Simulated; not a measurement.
# A vibronic line shape, S = 37.7

A model of a colour centre with displaced harmonic modes; the modes are chosen for illustration and stand for no material. The left panel shows two vibrations and how strongly an electronic transition excites each, the right one the spectrum that follows, at 400 K and 600 K. The transition without any vibration lies at 4.188 eV (dashed).

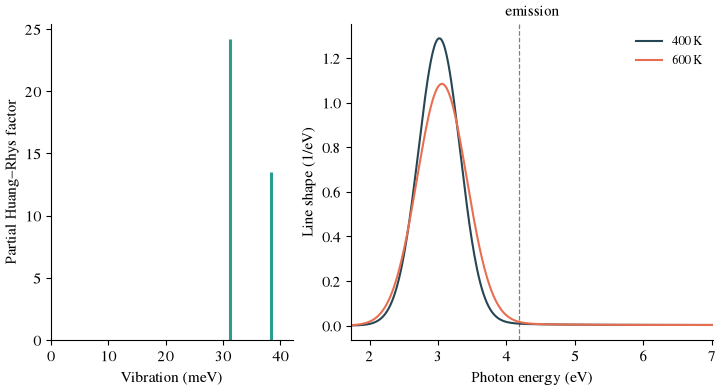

The Huang–Rhys factors add up to 37.70, the mean number of quanta that the transition leaves behind at low temperature. The mode at 31.2 meV carries the largest part of the relaxation energy, which is 1.27 eV in all. At absolute zero the zero-phonon line has a share exp(−37.70) = 4.2 × 10⁻¹⁷ of the line shape, before the factor of the photon energy that emission and absorption add, so the spectrum is all sideband. From 400 K to 600 K the emission's width at half height goes from 708 to 852 meV.

Unless a measurement is named, the values are calculated.

The run (sum-sidebands (post-processing)) took 3.3 s on 1 thread of Arm Neoverse N1, shared host.
